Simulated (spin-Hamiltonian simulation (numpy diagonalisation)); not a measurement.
# Zeeman diagram of Fe³⁺

Levels of a spin Hamiltonian for Fe³⁺ with the field along x. Spin S = 5/2; g = 2.0159, 2.0136 and 2.0172 along x, y and z; D = −2940 MHz.

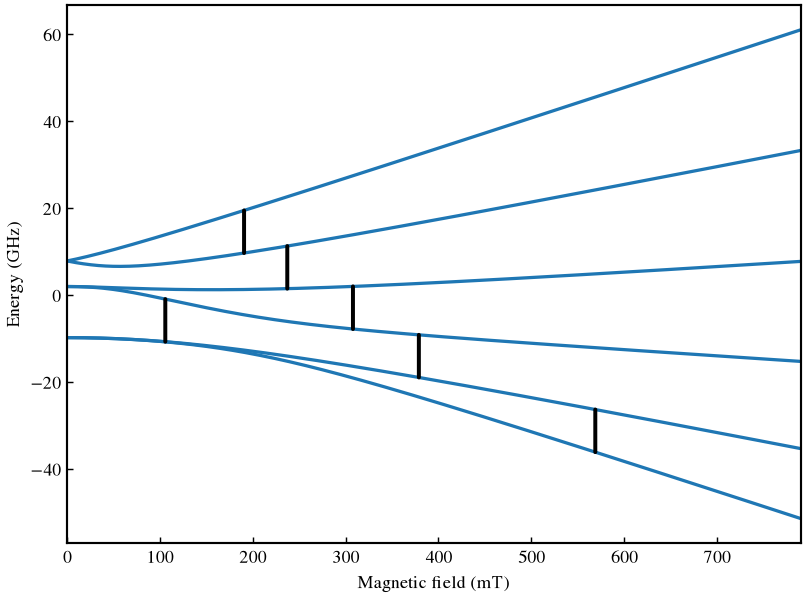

The diagram has 6 levels: 2S + 1 = 6 for the electron spin; the nucleus is left out. At zero field they fall into three groups between 0 and 17600 MHz above the lowest. The splitting is the zero-field splitting of the electron spin. Short strokes mark the allowed transitions at 9.8 GHz: 105.8 mT, 190.7 mT, 237.2 mT, 307.9 mT, 378.9 mT and 568.9 mT. Levels 2 and 3, counted from below, come closest at 228 mT, where 7950 MHz still part them. Levels 4 and 5, counted from below, come closest at 46.5 mT, where 4910 MHz still part them.

Values given without a source come from calculations.
